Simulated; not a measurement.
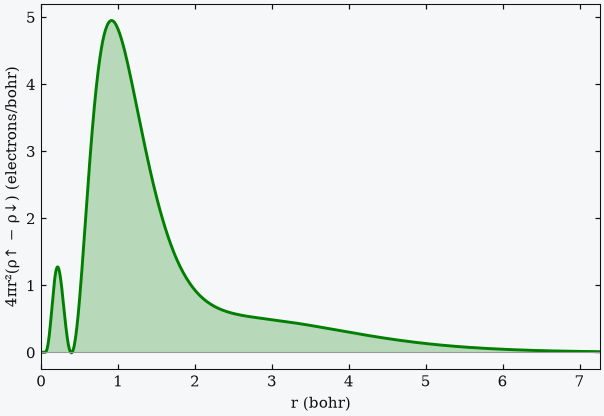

The berkelium ion Bk⁺ in the configuration [Rn] 5f9 7s1 (high spin). Method: scalar-relativistic Kohn-Sham, BLYP, spin-polarised, spherical densities, finite nucleus; computed with the in-house radial solver.

The plot shows the radial spin density.

Q: Read the plot.

Answer: The curve integrates to 6 unpaired electrons, held by 5f (+5) and 7s (+1). Its largest value, 4.95 electrons/bohr, lies near r = 0.91 bohr. Regions of the opposite sign are negligible.

The run behind this took 0.4 s on one thread (processor not recorded).
